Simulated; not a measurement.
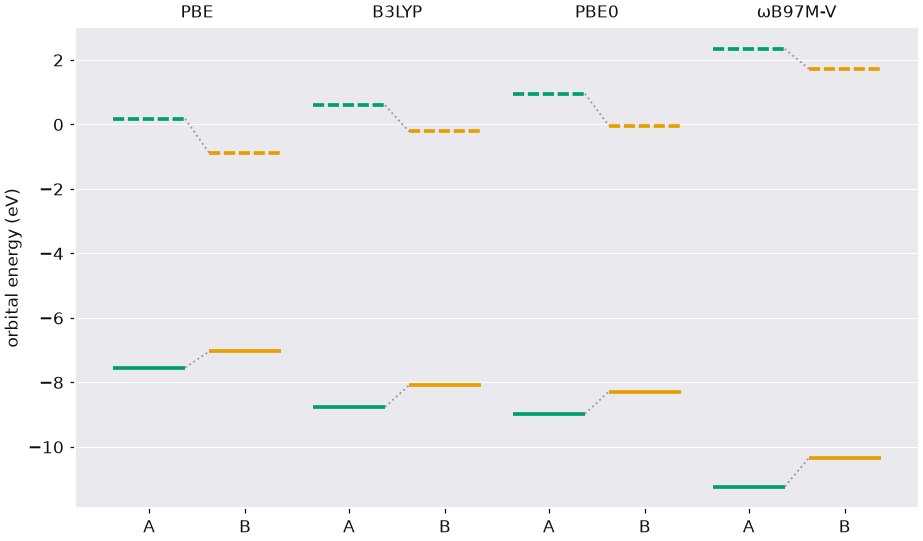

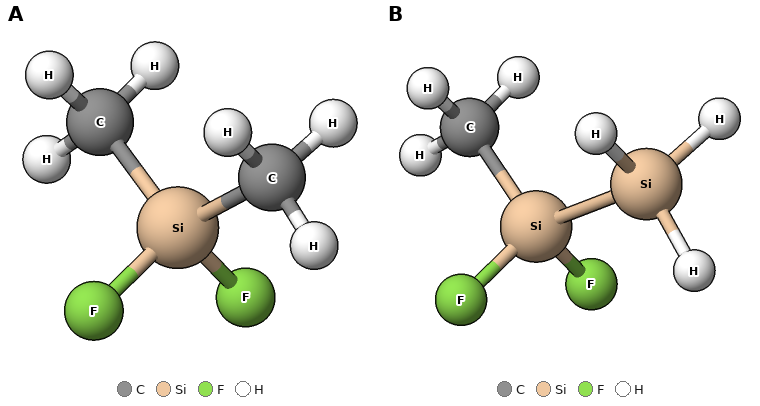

One change: A, C₂H₆F₂Si (SMILES C[Si](C)(F)F), becomes B, CH₆F₂Si₂ (SMILES C[Si](F)(F)[SiH3]). CH₃ on Si is replaced by SiH₃. HOMO (solid) and LUMO (dashed) computed in def2-TZVPP at PBE0-D4/def2-TZVP geometries, both minima by their frequencies, gas phase. Empty levels above zero depend strongly on the basis.

### What does the change do to HOMO and LUMO?

PBE: the HOMO rises by 0.50 eV, the LUMO falls by 1.06 eV, and the separation goes from 7.71 to 6.16 eV. B3LYP: the HOMO rises by 0.67 eV, the LUMO falls by 0.81 eV, and the separation goes from 9.36 to 7.87 eV. PBE0: the HOMO rises by 0.69 eV, the LUMO falls by 0.99 eV, and the separation goes from 9.93 to 8.24 eV. ωB97M-V: the HOMO rises by 0.88 eV, the LUMO falls by 0.62 eV, and the separation goes from 13.57 to 12.07 eV.

### Do the functionals agree on the effect?

They agree on the direction for both levels; the HOMO shift lies between 0.50 and 0.88 eV and the LUMO shift between −1.06 and −0.62 eV, while the separations themselves differ by up to 5.9 eV between functionals.
